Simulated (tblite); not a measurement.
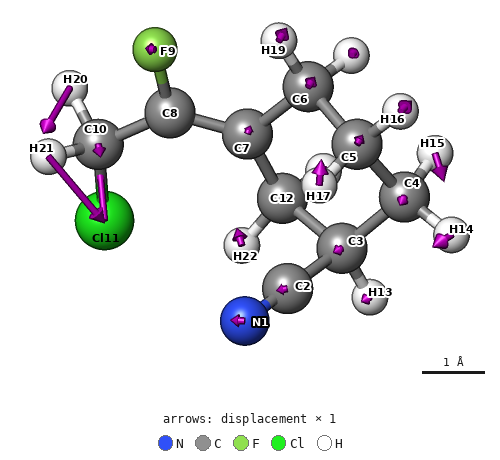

A relaxation of C$_{9}$H$_{11}$ClFN. The starting structure is drawn; purple arrows show the displacements, at their true length. The two geometries are superimposed by the best rigid fit.

A ball-and-stick model, seen from a free direction.

These are results of tblite 0.8.0, GFN2-xTB geometry optimisation, gas phase, not measurements. 

**What happened in the run?**

The energy falls by 23.5 kcal/mol in 134 geometry steps. The atom that moves furthest after the best rigid fit is an H atom (1.51 Å). By element the largest moves are H 1.51 Å, Cl 1.33 Å, N 0.25 Å, C 0.25 Å, F 0.20 Å. Among the contacts that change: C–Cl 1.727 → 1.799 Å, C–H 1.153 → 1.089 Å, C–C 1.444 → 1.490 Å, C–C 1.485 → 1.445 Å. Bond angles that change, for instance: C–C–Cl 122.2° → 111.3°, H–C–H 99.6° → 110.2°, C–C–H 102.3° → 110.4°. Among other motions, torsion angles change about C–C by about 70°. The run took 3.2 s on 2 threads of Intel(R) Xeon(R) Platinum 8175M CPU @ 2.50GHz, on a shared host.
